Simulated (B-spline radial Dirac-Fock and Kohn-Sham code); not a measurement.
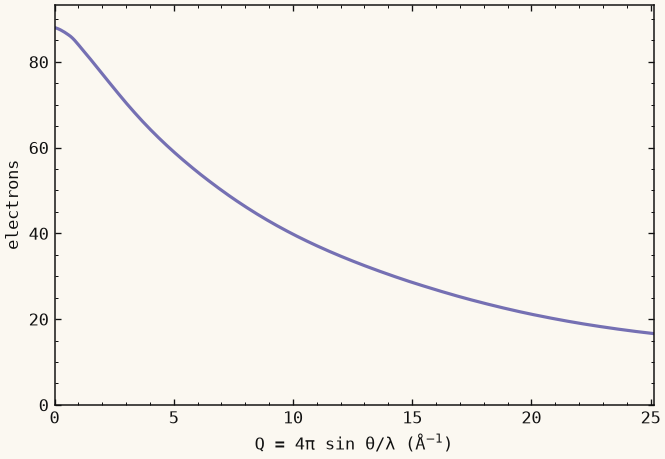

The X-ray form factor f against Q. System: atomic Ra in the configuration [Rn] 6d1 7s1, which is not the ground configuration. Level of theory: the spherical Dirac–Fock density (average of configuration); calculated with a B-spline radial atomic code.

What is f at Q = 12.6 Å⁻¹?

Answer. 33.4 electrons.

How many electrons does the species have?

Answer. 88, the value of f at zero angle.

Where has f fallen to half its forward value?

Answer. Near Q = 8.66 Å⁻¹.
